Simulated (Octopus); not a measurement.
# A workflow on MgCl2 (SMILES [Cl][Mg][Cl])

Wanted: energy and gradient (singlet MgCl2, PBE), then energy and gradient (triplet MgCl2, UPBE), then energy and forces (singlet MgCl2, PBE), then energy and forces (triplet MgCl2, UPBE), then energy and gradient (singlet MgCl2, PBE), then energy and forces (triplet MgCl2, UPBE) of Cl2Mg. The setting varied is the box margin. 

Program for the calculation: Octopus 16.4.

6 further runs of the same task are left out: 3 that didn't finish, 3 set aside as unsound or not needed.

## 1. The structure to begin with

MgCl2: 3 atoms, total charge 0, spin state singlet. SMILES: `[Cl][Mg][Cl]`. Geometry: relaxed at PBE0-D4/def2-TZVP.

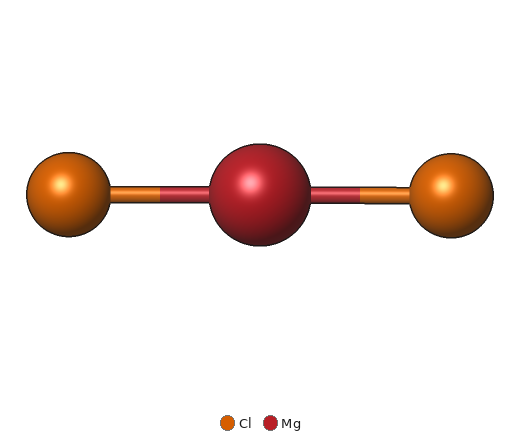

The structure, seen from a chosen angle (chlorine orange, magnesium red).

## 2. Energy and forces at PBE (scalar, in the pseudopotentials, sg15 potentials, box margin 3.5 angstrom, extra states 0, grid spacing 0.17 angstrom, mix field default) (run 1)

On the command line:

```sh
OMP_NUM_THREADS=1 octopus > gs.log
```

Log:

```text
Version                : 16.4
[... 125 lines left out ...]
Converged eigenvectors: 0
#  State  Eigenvalue [eV]  Occupation    Error
[... 9 lines left out ...]
Converged eigenvectors: 0
#  State  Eigenvalue [eV]  Occupation    Error
[... 73 lines left out ...]
Converged eigenvectors: 0
#  State  Eigenvalue [eV]  Occupation    Error
[... 9 lines left out ...]
Converged eigenvectors: 0
#  State  Eigenvalue [eV]  Occupation    Error
[... 6 lines left out ...]
Info: SCF converged in   25 iterations
[... 1 line left out ...]
**   Some of the states are not fully converged!
[... 1 line left out ...]
Octopus emitted 2 warnings.
```

Wall time 29 s (1 thread of Intel Xeon Platinum 8259CL at 2.50GHz (Skylake/Cascade Lake), shared host); peak memory 0.089 GiB.

## 3. The triplet: energy and gradient at UPBE (scalar, in the pseudopotentials, sg15 potentials, box margin 3.5 angstrom, extra states 1, grid spacing 0.17 angstrom, mix field default) (run 2)

On the command line:

```sh
OMP_NUM_THREADS=1 octopus > gs.log
```

Log:

```text
Version                : 16.4
[... 138 lines left out ...]
Converged eigenvectors: 0
[... 23 lines left out ...]
Converged eigenvectors: 0
#  State  Spin  Eigenvalue [eV]  Occupation    Error
[... 5 lines left out ...]
  [output of 6 eigenvalues skipped: maximum error = 9.0E-01]
[... 78 lines left out ...]
Converged eigenvectors: 0
#  State  Spin  Eigenvalue [eV]  Occupation    Error
[... 5 lines left out ...]
  [output of 6 eigenvalues skipped: maximum error = 9.3E-06]
[... 16 lines left out ...]
Converged eigenvectors: 0
#  State  Spin  Eigenvalue [eV]  Occupation    Error
[... 5 lines left out ...]
  [output of 6 eigenvalues skipped: maximum error = 1.1E-04]
[... 14 lines left out ...]
** Warning:
[... 2 lines left out ...]
**   SCF *not* converged after   80 iterations.
[... 1 line left out ...]
Octopus emitted 4 warnings.
```

Wall time 2.9 min (1 thread of Intel Xeon Platinum 8259CL at 2.50GHz (Skylake/Cascade Lake), shared host); peak memory 0.11 GiB.

The iterations ended before the threshold was met.

Runs 3 to 5 aren't shown in full; the table further down has their settings and results.

## 4. The triplet: energy and forces at UPBE (scalar, in the pseudopotentials, sg15 potentials, box margin 4.99998 angstrom, extra states 1, grid spacing 0.170025 angstrom, mix field default) (run 6)

On the command line:

```sh
OMP_NUM_THREADS=1 octopus > gs.log
```

Log:

```text
Version                : 16.4
[... 138 lines left out ...]
Converged eigenvectors: 0
[... 23 lines left out ...]
Converged eigenvectors: 0
#  State  Spin  Eigenvalue [eV]  Occupation    Error
[... 5 lines left out ...]
  [output of 4 eigenvalues skipped: maximum error = 8.4E-01]
[... 78 lines left out ...]
Converged eigenvectors: 0
#  State  Spin  Eigenvalue [eV]  Occupation    Error
[... 5 lines left out ...]
  [output of 6 eigenvalues skipped: maximum error = 8.0E-04]
[... 16 lines left out ...]
Converged eigenvectors: 0
#  State  Spin  Eigenvalue [eV]  Occupation    Error
[... 5 lines left out ...]
  [output of 6 eigenvalues skipped: maximum error = 4.0E-03]
[... 14 lines left out ...]
** Warning:
[... 2 lines left out ...]
**   SCF *not* converged after   80 iterations.
[... 1 line left out ...]
Octopus emitted 4 warnings.
```

Run time: 7.1 min. Hardware: 1 thread of Intel Xeon Platinum 8259CL at 2.50GHz (Skylake/Cascade Lake), shared host; peak memory 0.23 GiB.

No converged result was reached.

## 5. The series

```
run                                                                                                                                                    level  box margin  extra states  partner    energy (Eh)  wall time
  1           PBE (scalar, in the pseudopotentials, sg15 potentials, box margin 3.5 angstrom, extra states 0, grid spacing 0.17 angstrom, mix field default)         3.5             0     base     -84.648559       29 s
  2          UPBE (scalar, in the pseudopotentials, sg15 potentials, box margin 3.5 angstrom, extra states 1, grid spacing 0.17 angstrom, mix field default)         3.5             1  triplet  not converged    2.9 min
  3         PBE (scalar, in the pseudopotentials, sg15 potentials, box margin 4 angstrom, extra states 0, grid spacing 0.170025 angstrom, mix field default)           4             0     base     -84.652650       29 s
  4            UPBE (scalar, in the pseudopotentials, sg15 potentials, box margin 4 angstrom, extra states 1, grid spacing 0.17 angstrom, mix field default)           4             1  triplet  not converged    3.6 min
  5             PBE (scalar, in the pseudopotentials, sg15 potentials, box margin 5 angstrom, extra states 0, grid spacing 0.17 angstrom, mix field default)           5             0     base     -84.653816       65 s
  6  UPBE (scalar, in the pseudopotentials, sg15 potentials, box margin 4.99998 angstrom, extra states 1, grid spacing 0.170025 angstrom, mix field default)     4.99998             1  triplet  not converged    7.1 min
```

## 6. Summary of results

| quantity | value |
| --- | --- |
| run 5, PBE: total energy | -84.65382 Eh |
| run 5, PBE: dipole moment | 0.01 D |
| run 5, PBE: HOMO energy | -7.63 eV |
| run 5, PBE: largest force on an atom | 0.403 eV/Å |

Over the runs the total energy spans 0.143 eV. All runs together took 16 min, the longest 7.1 min. 3 of the 6 runs did not end normally.
